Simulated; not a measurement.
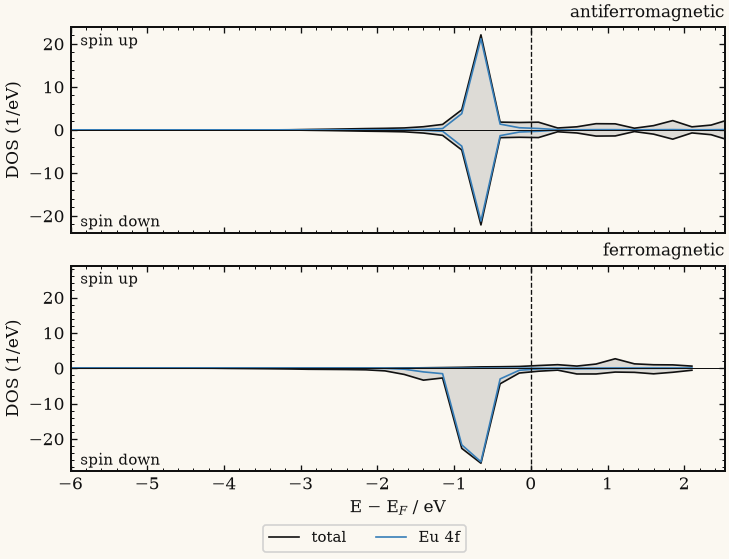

Spin-resolved densities of states of Eu$_{2}$F, space group R-3m, 3 atoms in the cell, a structure borrowed from another compound, in two magnetic states on the same cell (spin down negative; each from its own Fermi level). Method: DFT with r2SCAN, PAW plane waves, spin-polarised, 6×6×3 k mesh, Fermi-Dirac smearing of 0.1 eV.

How does the magnetic order change the electronic structure?

Antiferromagnetic: net moment 0.0 μB, local moments 15.3 μB in all, metal; ferromagnetic: net moment 16.0 μB, local moments 16.0 μB in all, metal.

Which of these states is lowest in energy?

The ferromagnetic one; the antiferromagnetic state lies 101 meV an atom higher. Other orders weren't compared here.

The structure was built from a prototype or by substitution, so it need not be a known phase. The atoms aren't at rest in this cell (largest force 0.3 eV/Å), so the relaxed material can differ. Spin-orbit coupling is left out, which matters for Eu.

Time and hardware: of two timed runs behind this (inputs of 3 atoms), the shorter needed 69 s of wall time and the longer 75 s, on one thread (processor not recorded). The program was a development build.
